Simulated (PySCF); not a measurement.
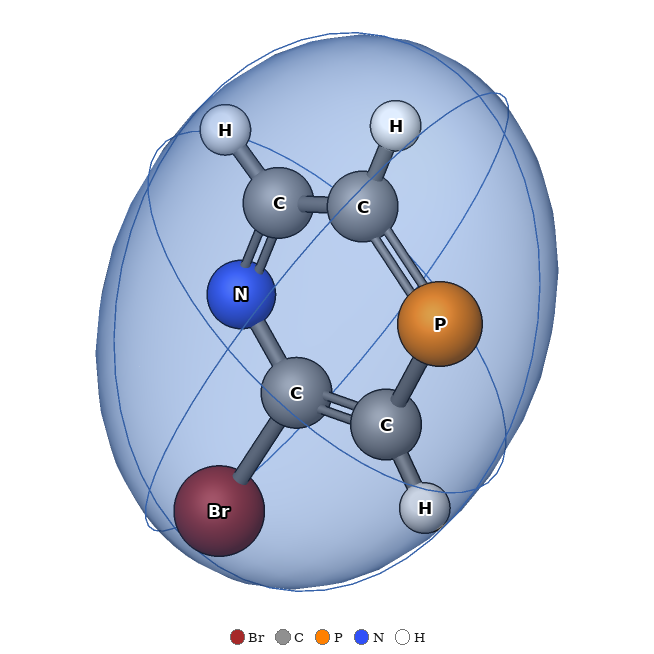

The ellipsoid shows the static dipole polarisability: its half-axes are proportional to the principal values. Geometry: a distorted geometry made from a computed GFN2-xTB structure, not a minimum. Method: CAM-B3LYP/def2-SVPD (PySCF 2.14.0).

How large and how anisotropic is the polarisability?

Answer. Principal values 60.9, 96.8, 134.1 bohr³; mean 97.2 bohr³ (14.41 Å³); anisotropy 63.5 bohr³, so the longest axis is 2.20 times the shortest.

The TDDFT CAM-B3LYP/def2-SVPD run behind this (10 atoms in its input) took 74 s of wall time on one thread (processor not recorded).
